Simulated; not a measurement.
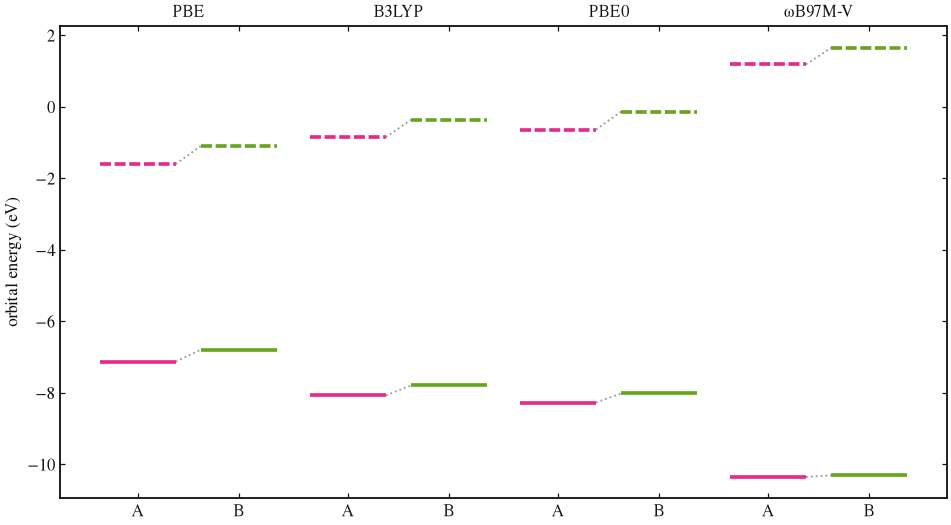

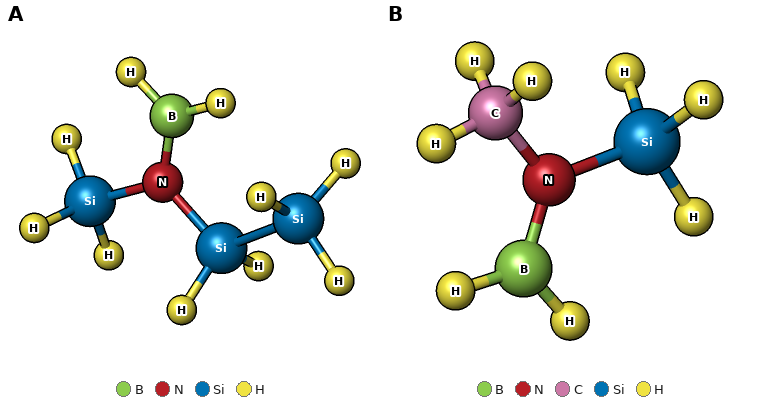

One change: A, BSi₃NH₁₀ (SMILES BN([SiH3])[SiH2][SiH3]), becomes B, CH₈BNSi (SMILES BN(C)[SiH3]). Si₂H₅ on N is replaced by CH₃. HOMO (solid) and LUMO (dashed) computed in def2-TZVPP at PBE0-D4/def2-TZVP geometries, both minima by their frequencies, gas phase. Empty levels above zero depend strongly on the basis.

**What does the change do to HOMO and LUMO?**

PBE: the HOMO rises by 0.34 eV, the LUMO rises by 0.51 eV, and the separation goes from 5.53 to 5.70 eV. B3LYP: the HOMO rises by 0.28 eV, the LUMO rises by 0.49 eV, and the separation goes from 7.22 to 7.43 eV. PBE0: the HOMO rises by 0.26 eV, the LUMO rises by 0.50 eV, and the separation goes from 7.64 to 7.88 eV. ωB97M-V: the HOMO rises by 0.04 eV, the LUMO rises by 0.46 eV, and the separation goes from 11.54 to 11.96 eV.

**Do the functionals agree on the effect?**

They agree on the direction for both levels; the HOMO shift lies between 0.04 and 0.34 eV and the LUMO shift between 0.46 and 0.51 eV, while the separations themselves differ by up to 6.3 eV between functionals.

Caveats: one conformer of each flexible molecule.
